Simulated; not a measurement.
# Nb3O2: a trial structure relaxed, part 2 of 3

Aim: relax Nb3O2 from this start, anti-A-type sesquioxide type (P-3m1, No. 164), and see where it ends.

DFT PBE, scalar-relativistic, plane waves, PAW. Earlier steps stand in the parts before.

**3. A loose first relaxation**

The input, input.yaml:

```yaml
crystal:
  lattice:
    - [3.5697009495, 0.0, 0.0]
    - [-1.7848504747, 3.0914517062, 0.0]
    - [0.0, 0.0, 5.5538748275]
  atoms:
    - { symbol: Nb, position: [0.0, 0.0, 0.0] }
    - { symbol: Nb, position: [0.3333333333, 0.6666666667, 0.645] }
    - { symbol: Nb, position: [0.6666666667, 0.3333333333, 0.355] }
    - { symbol: O, position: [0.3333333333, 0.6666666667, 0.245] }
    - { symbol: O, position: [0.6666666667, 0.3333333333, 0.755] }
basis:
  ecutwfc: 420
kpoints:
  mp_grid: { grid: [6, 6, 4] }
hamiltonian:
  xc: pbe
scf:
  occupations: { method: gaussian, width: 0.1 }
  lower_state_search: "off"
output:
  forces: true
  stress: true
  eigenvalues: true
relax:
  adjacent_minimum: "off"
  f_tol: 0.04
  max_steps: 70
  cell: { stress_tol: 0.4 }
```

Command:

```sh
$ dft run input.yaml --threads 1 --pin off --max-ram 2560MiB --backend cpu --events-out ev --progress --plain --runs-dir out
```

The log of the run:

```text
Warning: RAYON_NUM_THREADS=1 ignored (pool sized by the plan → 1); use --threads N
Engine: dft, x86_64-unknown-linux-gnu
Pseudopotentials: kind: paw
Pseudopotential: Nb, paw, valence charge 13, recommended cutoff 420 eV (normal), Nb.paw
Pseudopotential: O, paw, valence charge 6, recommended cutoff 420 eV (normal), O.paw
Functional definition: PBE
  parameter kappa = 0.804
  parameter beta = 0.06672455060314922
  exchange = pbe_x(kappa = kappa, mu = beta*pi^2/3)
  correlation = pbe_c(beta = beta)
Crystal: 5 atoms, lattice volume = 61.290 Å³
Basis set: ecut = 420 eV, 1153 PW (Γ), exchange–correlation on 48×48×80 points (8 copies of the dense FFT grid, shifted against one another)
Bands: 31, of which v1, the nominal top of the filled ones, is band 26 counted from 1 (25 counted from 0)
Symmetry: 12 space group operations
Space group: P-3m1 (ITA 164), of the structure as read, at distance tolerance 3.9e-5 Å
k-points: 24 of 144
Non-local potential: Nb, projectors of the file, l = 0: 3, l = 1: 2, l = 2: 2, l = 3: 1
Non-local potential: O, projectors of the file, l = 0: 2, l = 1: 2, l = 2: 1
PAW form: soft (Blöchl's): semilocal exchange-correlation on the pseudo side does not see the compensation charge
PAW one-centre angular grid: Nb, 590 points (default); XC on 64 Gauss nodes
PAW one-centre angular grid: O, 110 points (default); XC on 64 Gauss nodes
Initial density: superposition of atomic densities (neutral atoms: chi_scale 0, normalization atom), corrected by the library's trained network
Initial wavefunctions: pseudopotential atomic-orbital guess
Functional: x = pbe(κ = 0.804, μ = 0.2195149727645171), c = pbe(β = 0.06672455060314922)
SCF iter   1: F=—  HF=-14789.251790 eV  |F-HF|=—  |Δ(HF+E_count)|=         —  Δρ=1.19e-2  dr2=5.48e-2  ethr=1.77e-3  ⟨swp⟩=4.9  Hψ=2985  notcnv=0
preconditioner: auto → Kerker (q_TF=auto, 2.646 Å⁻¹)  [metal: Δε(μ)=0.070 eV  Ē_g=8.604 eV  σ=0.100 eV  W_gap=0.38  n_scr=22 (ndim 8)  ℏωp=24.6 eV  f_vac=0.000  D(μ)=3.32/eV (n_scr^D=34)]
SCF iter   2: F=—  HF=-14789.244461 eV  |F-HF|=—  |Δ(HF+E_count)|=   7.33e-3  Δρ=6.68e-3  dr2=1.48e-2  ethr=1.08e-4  ⟨swp⟩=1.0  Hψ=936  notcnv=0
SCF iter   3: F=—  HF=-14789.242948 eV  |F-HF|=—  |Δ(HF+E_count)|=   1.51e-3  Δρ=2.14e-3  dr2=3.66e-3  ethr=2.89e-5  ⟨swp⟩=2.5  Hψ=1124  notcnv=0
SCF iter   4: F=—  HF=-14789.242510 eV  |F-HF|=—  |Δ(HF+E_count)|=   4.38e-4  Δρ=6.14e-4  dr2=1.90e-4  ethr=7.18e-6  ⟨swp⟩=2.0  Hψ=983  notcnv=0
SCF iter   5: F=—  HF=-14789.242502 eV  |F-HF|=—  |Δ(HF+E_count)|=   7.73e-6  Δρ=4.11e-4  dr2=1.01e-4  ethr=3.72e-7  ⟨swp⟩=2.0  Hψ=1051  notcnv=0
SCF iter   6: F=—  HF=-14789.242482 eV  |F-HF|=—  |Δ(HF+E_count)|=   2.01e-5  Δρ=8.23e-5  dr2=4.25e-6  ethr=1.98e-7  ⟨swp⟩=2.0  Hψ=1029  notcnv=0
SCF iter   7: F=—  HF=-14789.242542 eV  |F-HF|=—  |Δ(HF+E_count)|=   5.98e-5  Δρ=1.53e-5  dr2=1.39e-7  ethr=8.33e-9  ⟨swp⟩=2.0  Hψ=978  notcnv=0
SCF iter   8: F=-14789.242542 eV  HF=-14789.242542 eV  |F-HF|=7.22e-9  |Δ(HF+E_count)|=   8.68e-9  Δρ=2.94e-6  dr2=1.04e-8  ethr=1.96e-10  ⟨swp⟩=5.7  Hψ=2509  notcnv=0
SCF 1 converged in 8 iterations: F = -14789.242542 eV  dr2 = 1.04e-8
relax step   1: F+E_penalty+E_count = -14789.24254153 eV  Δ(F+E_penalty+E_count) = +0.000e0 eV  max|allowed force component| = 3.222e0 eV/Å  Δτ_max = 0.0000 Å  P = +18.967 GPa  Ω = 61.290 Å³  (8 SCF iters, dr2 threshold 1.00e-7 eV, accepted)
Crystal: 5 atoms, lattice volume = 65.498 Å³
Basis set: ecut = 420 eV, 1267 PW (Γ), exchange–correlation on 48×48×80 points (8 copies of the dense FFT grid, shifted against one another)
Initial density: handed on by an earlier stage of this run
Initial wavefunctions: those handed on with the density
SCF iter   1: F=—  HF=-14790.324580 eV  |F-HF|=—  |Δ(HF+E_count)|=         —  Δρ=2.74e-2  dr2=2.12e0  ethr=3.10e-3  ⟨swp⟩=7.7  Hψ=3364  notcnv=0
preconditioner: auto → Kerker (q_TF=auto, 2.617 Å⁻¹)  [metal: Δε(μ)=0.031 eV  Ē_g=8.289 eV  σ=0.100 eV  W_gap=0.17  n_scr=22 (ndim 8)  ℏωp=23.8 eV  f_vac=0.000  D(μ)=4.27/eV (n_scr^D=36)]
SCF iter   2: F=—  HF=-14790.176657 eV  |F-HF|=—  |Δ(HF+E_count)|=   1.48e-1  Δρ=1.41e-2  dr2=6.38e-1  ethr=3.10e-3  ⟨swp⟩=1.0  Hψ=936  notcnv=0
SCF iter   3: F=—  HF=-14790.106503 eV  |F-HF|=—  |Δ(HF+E_count)|=   7.02e-2  Δρ=2.71e-3  dr2=2.05e-2  ethr=1.25e-3  ⟨swp⟩=2.0  Hψ=968  notcnv=0  defer=5
SCF iter   4: F=—  HF=-14790.102365 eV  |F-HF|=—  |Δ(HF+E_count)|=   4.14e-3  Δρ=9.75e-4  dr2=1.50e-3  ethr=4.03e-5  ⟨swp⟩=1.9  Hψ=883  notcnv=0  defer=9
SCF iter   5: F=—  HF=-14790.102095 eV  |F-HF|=—  |Δ(HF+E_count)|=   2.70e-4  Δρ=3.27e-4  dr2=6.48e-5  ethr=2.95e-6  ⟨swp⟩=2.0  Hψ=1016  notcnv=0  defer=9
SCF iter   6: F=—  HF=-14790.102045 eV  |F-HF|=—  |Δ(HF+E_count)|=   5.08e-5  Δρ=7.14e-5  dr2=2.94e-6  ethr=1.27e-7  ⟨swp⟩=2.0  Hψ=1005  notcnv=0  defer=9
SCF iter   7: F=-14790.102044 eV  HF=-14790.102044 eV  |F-HF|=9.72e-8  |Δ(HF+E_count)|=   3.62e-7  Δρ=1.50e-5  dr2=1.95e-7  ethr=9.80e-10  ⟨swp⟩=6.7  Hψ=3098  notcnv=0
SCF 2 converged in 7 iterations: F = -14790.102044 eV  dr2 = 1.95e-7
relax step   2: F+E_penalty+E_count = -14790.10204419 eV  Δ(F+E_penalty+E_count) = -8.595e-1 eV  max|allowed force component| = 9.385e-1 eV/Å  Δτ_max = 0.0771 Å  P = +2.701 GPa  Ω = 65.498 Å³  energy of the carried Pulay correction = -9.749e-3 eV  (7 SCF iters, dr2 threshold 5.00e-7 eV, accepted)
Crystal: 5 atoms, lattice volume = 66.757 Å³
Basis set: ecut = 420 eV, 1287 PW (Γ), exchange–correlation on 48×48×80 points (8 copies of the dense FFT grid, shifted against one another)
iter 1 solved again at ethr=7.22e-4 eV; its pass at ethr=3.10e-3 eV (dr2=3.68e-1 eV) is discarded
SCF iter   1: F=—  HF=-14790.530766 eV  |F-HF|=—  |Δ(HF+E_count)|=         —  Δρ=1.21e-2  dr2=3.74e-1  ethr=7.22e-4  ⟨swp⟩=1.0  Hψ=4378  notcnv=0
preconditioner: auto → Kerker (q_TF=auto, 2.609 Å⁻¹)  [metal: Δε(μ)=0.063 eV  Ē_g=8.245 eV  σ=0.100 eV  W_gap=0.32  n_scr=22 (ndim 8)  ℏωp=23.6 eV  f_vac=0.000  D(μ)=3.37/eV (n_scr^D=34)]
SCF iter   2: F=—  HF=-14790.505500 eV  |F-HF|=—  |Δ(HF+E_count)|=   2.53e-2  Δρ=6.11e-3  dr2=1.10e-1  ethr=7.22e-4  ⟨swp⟩=1.0  Hψ=744  notcnv=0
SCF iter   3: F=—  HF=-14790.493914 eV  |F-HF|=—  |Δ(HF+E_count)|=   1.16e-2  Δρ=1.71e-3  dr2=5.97e-3  ethr=2.15e-4  ⟨swp⟩=2.0  Hψ=801  notcnv=0
SCF iter   4: F=—  HF=-14790.492875 eV  |F-HF|=—  |Δ(HF+E_count)|=   1.04e-3  Δρ=5.88e-4  dr2=4.18e-4  ethr=1.17e-5  ⟨swp⟩=2.0  Hψ=989  notcnv=0
SCF iter   5: F=—  HF=-14790.492783 eV  |F-HF|=—  |Δ(HF+E_count)|=   9.16e-5  Δρ=1.67e-4  dr2=1.92e-5  ethr=8.19e-7  ⟨swp⟩=2.0  Hψ=1004  notcnv=0
SCF iter   6: F=—  HF=-14790.492782 eV  |F-HF|=—  |Δ(HF+E_count)|=   1.51e-6  Δρ=3.04e-5  dr2=6.92e-7  ethr=3.76e-8  ⟨swp⟩=2.2  Hψ=921  notcnv=0
SCF iter   7: F=-14790.492782 eV  HF=-14790.492782 eV  |F-HF|=5.56e-9  |Δ(HF+E_count)|=   3.67e-8  Δρ=6.91e-6  dr2=2.77e-8  ethr=9.80e-10  ⟨swp⟩=5.8  Hψ=2928  notcnv=0
SCF 3 converged in 7 iterations: F = -14790.492782 eV  dr2 = 2.77e-8
relax step   3: F+E_penalty+E_count = -14790.49278188 eV  Δ(F+E_penalty+E_count) = -3.907e-1 eV  max|allowed force component| = 5.555e-1 eV/Å  Δτ_max = 0.0311 Å  P = +0.082 GPa  Ω = 66.757 Å³  energy of the carried Pulay correction = -1.254e-2 eV  (7 SCF iters, dr2 threshold 5.00e-7 eV, accepted)
[... from here on, the SCF cycles and remarks between the steps are left out ...]
relax step   4: F+E_penalty+E_count = -14790.70014835 eV  Δ(F+E_penalty+E_count) = -2.074e-1 eV  max|allowed force component| = 1.687e-1 eV/Å  Δτ_max = 0.0339 Å  P = +2.055 GPa  Ω = 67.142 Å³  energy of the carried Pulay correction = -1.339e-2 eV  (7 SCF iters, dr2 threshold 5.00e-7 eV, accepted)
relax step   5: F+E_penalty+E_count = -14790.73103548 eV  Δ(F+E_penalty+E_count) = -3.089e-2 eV  max|allowed force component| = 1.946e-1 eV/Å  Δτ_max = 0.0178 Å  P = +1.059 GPa  Ω = 67.520 Å³  energy of the carried Pulay correction = -1.421e-2 eV  (7 SCF iters, dr2 threshold 5.00e-7 eV, accepted)
relax step   6: F+E_penalty+E_count = -14790.74311376 eV  Δ(F+E_penalty+E_count) = -1.208e-2 eV  max|allowed force component| = 2.019e-1 eV/Å  Δτ_max = 0.0202 Å  P = +0.391 GPa  Ω = 67.543 Å³  energy of the carried Pulay correction = -1.426e-2 eV  (6 SCF iters, dr2 threshold 5.00e-7 eV, accepted)
relax step   7: F+E_penalty+E_count = -14790.76249911 eV  Δ(F+E_penalty+E_count) = -1.939e-2 eV  max|allowed force component| = 2.555e-1 eV/Å  Δτ_max = 0.0339 Å  P = +0.300 GPa  Ω = 67.284 Å³  energy of the carried Pulay correction = -1.370e-2 eV  (7 SCF iters, dr2 threshold 5.00e-7 eV, accepted)
relax step   8: F+E_penalty+E_count = -14790.97861164 eV  Δ(F+E_penalty+E_count) = -2.161e-1 eV  max|allowed force component| = 8.989e-1 eV/Å  Δτ_max = 0.1691 Å  P = -0.329 GPa  Ω = 66.109 Å³  energy of the carried Pulay correction = -1.111e-2 eV  (9 SCF iters, dr2 threshold 5.00e-7 eV, accepted)
relax step   9: F+E_penalty+E_count = -14791.52233278 eV  Δ(F+E_penalty+E_count) = -5.437e-1 eV  max|allowed force component| = 1.346e0 eV/Å  Δτ_max = 0.1951 Å  P = -0.714 GPa  Ω = 64.809 Å³  energy of the carried Pulay correction = -8.197e-3 eV  (9 SCF iters, dr2 threshold 5.00e-7 eV, accepted)
relax step  10: F+E_penalty+E_count = -14791.97904473 eV  Δ(F+E_penalty+E_count) = -4.567e-1 eV  max|allowed force component| = 4.425e-1 eV/Å  Δτ_max = 0.1951 Å  P = +4.583 GPa  Ω = 62.795 Å³  energy of the carried Pulay correction = -3.563e-3 eV  (9 SCF iters, dr2 threshold 5.00e-7 eV, accepted)
relax step  11: F+E_penalty+E_count = -14791.99753701 eV  Δ(F+E_penalty+E_count) = -1.849e-2 eV  max|allowed force component| = 1.282e-1 eV/Å  Δτ_max = 0.0125 Å  P = -1.526 GPa  Ω = 64.250 Å³  energy of the carried Pulay correction = -6.927e-3 eV  (6 SCF iters, dr2 threshold 5.00e-7 eV, accepted)
relax step  12: F+E_penalty+E_count = -14792.00317235 eV  Δ(F+E_penalty+E_count) = -5.635e-3 eV  max|allowed force component| = 8.728e-2 eV/Å  Δτ_max = 0.0081 Å  P = +0.560 GPa  Ω = 63.628 Å³  energy of the carried Pulay correction = -5.498e-3 eV  (6 SCF iters, dr2 threshold 5.00e-7 eV, accepted)
relax step  13: F+E_penalty+E_count = -14792.00374066 eV  Δ(F+E_penalty+E_count) = -5.683e-4 eV  max|allowed force component| = 2.564e-2 eV/Å  Δτ_max = 0.0038 Å  P = +0.112 GPa  Ω = 63.744 Å³  energy of the carried Pulay correction = -5.765e-3 eV  (6 SCF iters, dr2 threshold 5.00e-7 eV, accepted)
relax step  14: F+E_penalty+E_count = -14792.00375156 eV  Δ(F+E_penalty+E_count) = -1.091e-5 eV  max|allowed force component| = 9.428e-3 eV/Å  Δτ_max = 0.0032 Å  P = -0.127 GPa  Ω = 63.819 Å³  energy of the carried Pulay correction = -5.937e-3 eV  (6 SCF iters, dr2 threshold 5.00e-7 eV, accepted)
relax step  15: F+E_penalty+E_count = -14792.13445610 eV  Δ(F+E_penalty+E_count) = -1.307e-1 eV  max|allowed force component| = 1.398e-2 eV/Å  Δτ_max = 0.0000 Å  P = +2.070 GPa  Ω = 63.819 Å³  stress off target by 5.66e0 GPa  SCF on the basis re-selected at this cell (its energy is not comparable with the rows above)  (6 SCF iters)
relax step  16: F+E_penalty+E_count = -14792.15617632 eV  Δ(F+E_penalty+E_count) = -2.172e-2 eV  max|allowed force component| = 7.915e-3 eV/Å  Δτ_max = 0.0060 Å  P = +0.556 GPa  Ω = 64.263 Å³  energy of the carried Pulay correction = -1.154e-3 eV  (6 SCF iters, dr2 threshold 5.00e-7 eV, accepted)
relax step  17: F+E_penalty+E_count = -14792.15817989 eV  Δ(F+E_penalty+E_count) = -2.004e-3 eV  max|allowed force component| = 1.199e-2 eV/Å  Δτ_max = 0.0048 Å  P = -0.030 GPa  Ω = 64.443 Å³  energy of the carried Pulay correction = -1.643e-3 eV  (6 SCF iters, dr2 threshold 5.00e-7 eV, accepted)
Basis set: ecut = 420 eV, 1283 PW (Γ), exchange–correlation on 48×48×96 points (8 copies of the dense FFT grid, shifted against one another)
iter 1 solved again at ethr=4.88e-8 eV; its pass at ethr=3.10e-3 eV (dr2=2.49e-5 eV) is discarded
SCF iter   1: F=—  HF=-14792.160554 eV  |F-HF|=—  |Δ(HF+E_count)|=         —  Δρ=1.91e-4  dr2=2.70e-6  ethr=4.88e-8  ⟨swp⟩=3.1  Hψ=5019  notcnv=0
preconditioner: auto → Kerker (q_TF=auto, 2.624 Å⁻¹)  [metal: Δε(μ)=0.066 eV  Ē_g=8.618 eV  σ=0.100 eV  W_gap=0.36  n_scr=22 (ndim 8)  ℏωp=24.0 eV  f_vac=0.000  D(μ)=4.78/eV (n_scr^D=48)]
SCF iter   2: F=—  HF=-14792.160592 eV  |F-HF|=—  |Δ(HF+E_count)|=   3.79e-5  Δρ=9.81e-5  dr2=6.59e-7  ethr=5.29e-9  ⟨swp⟩=2.0  Hψ=939  notcnv=0
SCF iter   3: F=—  HF=-14792.160596 eV  |F-HF|=—  |Δ(HF+E_count)|=   4.64e-6  Δρ=1.22e-5  dr2=1.52e-8  ethr=1.29e-9  ⟨swp⟩=2.0  Hψ=1011  notcnv=0
iter 4 did not close the SCF: its close was put off for the readings that it lacked (scf_convergence_deferred on its scf_iter line)
SCF iter   4: F=-14792.160596 eV  HF=-14792.160596 eV  |F-HF|=1.67e-10  |Δ(HF+E_count)|=   5.76e-8  Δρ=1.65e-6  dr2=1.51e-9  ethr=2.98e-11  ⟨swp⟩=2.0  Hψ=1059  notcnv=0
iter 5 did not close the SCF: its close was put off for the readings that it lacked (scf_convergence_deferred on its scf_iter line)
SCF iter   5: F=-14792.160596 eV  HF=-14792.160596 eV  |F-HF|=3.27e-11  |Δ(HF+E_count)|=  5.91e-10  Δρ=3.03e-7  dr2=7.78e-11  ethr=2.97e-12  ⟨swp⟩=2.3  Hψ=1077  notcnv=0
SCF iter   6: F=-14792.160596 eV  HF=-14792.160596 eV  |F-HF|=1.82e-12  |Δ(HF+E_count)|=  1.82e-11  Δρ=5.93e-8  dr2=2.00e-12  ethr=1.00e-12  ⟨swp⟩=2.0  Hψ=1945  notcnv=0
SCF 18 converged in 6 iterations: F = -14792.160596 eV  dr2 = 2.00e-12
relax step  18: F+E_penalty+E_count = -14792.16059623 eV  Δ(F+E_penalty+E_count) = -2.416e-3 eV  max|allowed force component| = 1.202e-2 eV/Å  Δτ_max = 0.0000 Å  P = -0.005 GPa  Ω = 64.443 Å³  stress off target by 2.47e-1 GPa  SCF on the basis re-selected at this cell (its energy is not comparable with the rows above)  (6 SCF iters)
basis re-selected at this cell: Δ(F+E_penalty+E_count) = -2.416e-3 eV, ΔP = +0.025 GPa vs the last step (what re-selecting the basis moved, of the pressure what is left beyond the Pulay correction that the steps carried, after the strain that the cell walked since its last selection, with what the two solves' SCF thresholds leave and, on support functions, any second-order correction that the steps lacked; it is no measure of the basis error at this ecutwfc). The dense FFT grid was sized anew with the basis: this SCF ran on 24×24×48 points, the steps before it on 24×24×45, so part of this shift can come from that change (see relax.cell in the input reference). This SCF's stress stands 2.47e-1 GPa from its target on what of the cell is left free (relax.cell.stress_tol is 4.00e-1 GPa) and its largest allowed force component is 1.20e-2 eV/Å (relax.f_tol is 4.00e-2 eV/Å): within both
SCF converged after 6 iterations
Free energy (F): -14792.160596 eV
Harris-Foulkes:  -14792.160596 eV  (|F-HF|=1.82e-12)
Internal energy: -14792.136691 eV  (E = F + TS)
E sigma→0 (E₀):  -14792.148643 eV
Entropy (-TS):   -0.023906 eV (-4.781 meV/atom)
Fermi energy:    18.477039 eV
--- Per-component energies (eV) ---
  E_band       = -160.531951
  E_kinetic    = 1537.463952
  E_local      = -2737.975567  (includes V_loc(G=0)·N_el)
  E_nonlocal   = 457.003301
  E_hartree    = 902.007136
  E_xc         = -673.987571
  E_vxc        = -827.304668  (∫ρ·V_xc dr)
  E_paw        = -9536.654249  (= ΣΔE_a)
  E_vpaw       = -393.738192  (= ΣTr[D̂ρ^β])
  E_aug_tail   = 0.004933  (compensation charges beyond the density's cutoff)
  E_ewald      = -4739.998624
  E_smearing   = -0.023906  (= −TS)
  E_closure    = -0.000000  (closes the sum)
  Σ components = -14792.160596   (vs F -14792.160596, Δ=0.00e0)
--- Forces (eV/Å), atoms counted from 1 ---
  atom   1  Nb     0.00000000    -0.00000000     0.00000000
  atom   2  Nb    -0.00000000    -0.00000000    -0.01202157
  atom   3  Nb     0.00000000     0.00000000     0.01202157
  atom   4  O     -0.00000000     0.00000000     0.00017221
  atom   5  O     -0.00000000    -0.00000000    -0.00017221
  max |Σ_I F_I| component: 1.85e-17 eV/Å
--- Stress (GPa, compression-positive) ---
       -0.131723      -0.000000      -0.000000
       -0.000000      -0.131723      -0.000000
       -0.000000      -0.000000       0.247259
  P = ⅓ Tr σ = -0.0054 GPa (-0.054 kbar)
--- Band table (eV; the first three rows and the last of 24) ---
  k-point 0: bands = ["-37.8646", "-36.9802", "-36.8797", "-14.2347", "-13.8680", "-13.8680", "-13.3303", "-12.9312", "-12.9312", "-12.7990", "-12.7990", "-12.6230", "-3.2707", "-2.1715", "9.3703", "9.8507", "9.8507", "11.6539", "11.8312", "11.8312", "15.1164", "16.1991", "16.1991", "16.7533", "18.4399", "18.7553", "18.7553", "19.0930", "19.4674", "19.4674", "19.7236"]
  k-point 1: bands = ["-37.8643", "-36.9841", "-36.8762", "-14.2653", "-13.8683", "-13.8683", "-13.2305", "-12.9280", "-12.9280", "-12.8020", "-12.8020", "-12.6951", "-3.2487", "-2.1904", "9.3906", "9.8362", "9.8362", "11.5048", "11.8687", "11.8687", "15.5445", "16.3865", "16.3865", "16.8728", "18.1869", "18.1960", "18.1960", "18.7413", "18.8106", "18.8106", "20.3458"]
  k-point 2: bands = ["-37.8640", "-36.9877", "-36.8728", "-14.2928", "-13.8686", "-13.8686", "-13.0959", "-12.9245", "-12.9245", "-12.8053", "-12.8053", "-12.8051", "-3.2258", "-2.2101", "9.4132", "9.8223", "9.8223", "11.3681", "11.9064", "11.9064", "16.1121", "16.6867", "16.6867", "17.0084", "17.6643", "17.6643", "17.8577", "18.2602", "18.4368", "18.4368", "20.6816"]
  k-point 23: bands = ["-37.8040", "-36.8894", "-36.8894", "-14.3331", "-14.3331", "-14.0296", "-13.2250", "-13.2250", "-13.1281", "-13.0035", "-12.8422", "-12.8422", "-2.5572", "-2.5572", "10.1517", "10.3598", "10.3598", "11.4167", "11.4167", "11.4429", "16.0967", "16.4213", "16.7301", "16.7301", "17.9421", "17.9421", "18.3720", "20.2106", "20.5293", "20.5293", "21.5050"]
--- Relaxed structure (16 steps of the walk, 16 accepted, 2 SCFs on fresh bases) ---
  F+E_penalty+E_count = -14792.16059623 eV   max|allowed force component| = 1.202e-2 eV/Å   (the final SCF, on the basis selected at the relaxed cell)
  cell:  # Å, volume = 64.4428 Å³
    - [3.307302884312473, -2.6745628085051022e-11, 1.617384959562623e-28]
    - [-1.6536514421330746, 2.864208315837521, -3.2348630461071257e-28]
    - [2.5162643837873535e-28, -4.35875041079249e-28, 6.802928511225694]
  atoms:
    - { symbol: Nb, position: [-4.943906060995181e-34, -2.2816848172897796e-34, 6.246894393036484e-20] }
    - { symbol: Nb, position: [0.33333333333333337, 0.6666666666666666, 0.6644391772576203] }
    - { symbol: Nb, position: [0.6666666666666667, 0.3333333333333333, 0.3355608227423798] }
    - { symbol: O, position: [0.33333333333333337, 0.6666666666666666, 0.15227453487847994] }
    - { symbol: O, position: [0.6666666666666667, 0.3333333333333333, 0.8477254651215199] }
```

It took 25 s on 1 thread of Intel Xeon 6975P-C (Granite Rapids), shared host; peak memory 0.38 GiB.

The steps of the relaxation:

| step | E - E(step 1) (eV/cell) | largest force component (eV/Å) | pressure (GPa) | volume (Å³) |
| --- | --- | --- | --- | --- |
| 1 | 0.0000 | 3.2221 | 18.97 | 61.29 |
| 2 | -0.8595 | 0.9385 | 2.70 | 65.50 |
| 3 | -1.2502 | 0.5555 | 0.08 | 66.76 |
| 4 | -1.4576 | 0.1687 | 2.05 | 67.14 |
| 5 | -1.4885 | 0.1946 | 1.06 | 67.52 |
| 6 | -1.5006 | 0.2019 | 0.39 | 67.54 |
| 7 | -1.5200 | 0.2555 | 0.30 | 67.28 |
| 8 | -1.7361 | 0.8989 | -0.33 | 66.11 |
| 9 | -2.2798 | 1.3465 | -0.71 | 64.81 |
| 10 | -2.7365 | 0.4425 | 4.58 | 62.80 |
| 11 | -2.7550 | 0.1282 | -1.53 | 64.25 |
| 12 | -2.7606 | 0.0873 | 0.56 | 63.63 |
| 13 | -2.7612 | 0.0256 | 0.11 | 63.74 |
| 14 | -2.7612 | 0.0094 | -0.13 | 63.82 |
| 15 | -2.8919 | 0.0140 | 2.07 | 63.82 |
| 16 | -2.9136 | 0.0079 | 0.56 | 64.26 |
| 17 | -2.9156 | 0.0120 | -0.03 | 64.44 |
| 18 | -2.9181 | 0.0120 | -0.01 | 64.44 |

Step 1 is the start. Steps 15, 18 each repeat the geometry before them on a plane-wave basis chosen anew, so the energy can jump there without any move.

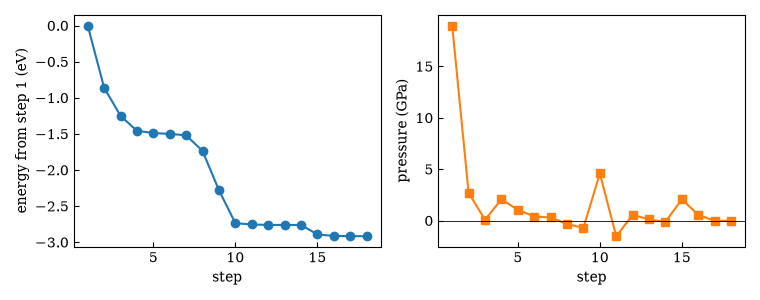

Energy and pressure along the relaxation.

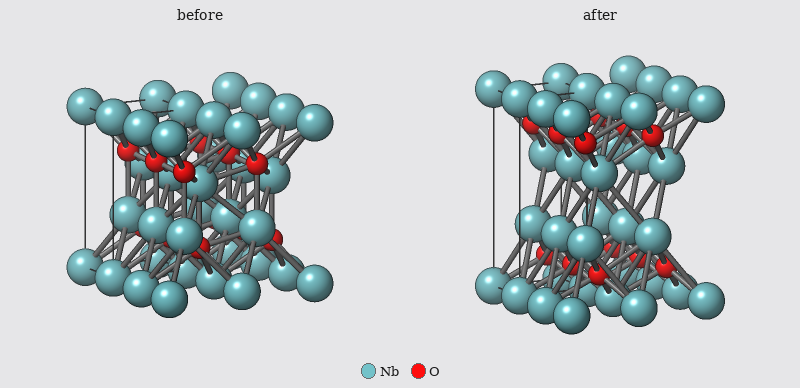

The structure before (left) and after (right) the relaxation, drawn at the same scale.

|  | before | after | change |
| --- | --- | --- | --- |
| a (Å) | 3.570 | 3.307 | -7.4 % |
| b (Å) | 3.570 | 3.307 | -7.4 % |
| c (Å) | 5.554 | 6.803 | +22.5 % |
| volume (Å³/atom) | 12.26 | 12.89 | +5.1 % |
| shortest distance (Å) | 2.150 | 2.172 | +1.1 % |
| space group (0.01 Å) | P-3m1 | P-3m1 | same |

The run keeps the 12 symmetry operations of the start, so it could not have lowered the symmetry.

[end of part 2 of 3]
